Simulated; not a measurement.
**Run report: C$_{2}$H$_{5}$NOSi, single-point calculation**

C$_{2}$H$_{5}$NOSi, SMILES O=C=NC[SiH3], set up with RKS B2PLYP/def2-SVP.

The geometry comes from this level: PBE0-D4/def2-TZVP.

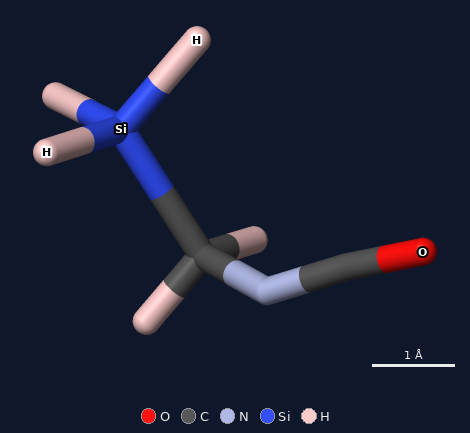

Fig. 1: The structure (stick view, seen at a tilt). Bond lengths as drawn: C–H 1.09 to 1.10 Å, C–N 1.20 to 1.43 Å, C–O 1.17 Å, C–Si 1.90 Å and H–Si 1.48 to 1.49 Å.

The input
```yaml
crystal:
  periodic: [false, false, false]
  atoms:
    - {symbol: O, position_ang: [-1.838563, -2.568095, 0.807122]}
    - {symbol: C, position_ang: [-1.335359, -1.732640, 0.162914]}
    - {symbol: N, position_ang: [-0.931101, -0.870863, -0.560090]}
    - {symbol: C, position_ang: [0.254116, -0.114457, -0.833369]}
    - {symbol: Si, position_ang: [0.604502, 1.157697, 0.527890]}
    - {symbol: H, position_ang: [0.120196, 0.406990, -1.784233]}
    - {symbol: H, position_ang: [1.117492, -0.776980, -0.956814]}
    - {symbol: H, position_ang: [0.787487, 0.444357, 1.817892]}
    - {symbol: H, position_ang: [-0.538589, 2.097494, 0.637534]}
    - {symbol: H, position_ang: [1.842918, 1.905298, 0.183955]}
basis:
  gaussian: {orbitals: def2-SVP}
hamiltonian: {xc: {name: B2PLYP}, dispersion: d4}
accuracy: high
scf: {lower_state_search: full}
output: {forces: true}
```

Hardware: 4 threads of Arm Neoverse V2, 23 GiB of memory available, shared host.

Command:
```bash
dft run in.yaml --threads 4 --pin off --events-out ev --progress --plain --max-ram 10444MiB
```

Output
```
Error: invalid value for `hamiltonian.dispersion`: no damping is tabulated for this functional; type it, or the functional that lends it
```

Outcome

| quantity | value |
| --- | --- |
| outcome | refused by the program |

What went wrong

The input was spoiled on purpose: damping. The program refused the input: “invalid value for `hamiltonian.dispersion`: no damping is tabulated for this functional; type it, or the functional that lends it”

Time and hardware: the run behind this (10 atoms in its input) lasted 0.05 s of wall time on 4 threads of Arm Neoverse V2. The machine was shared with other jobs. The program was a development build.
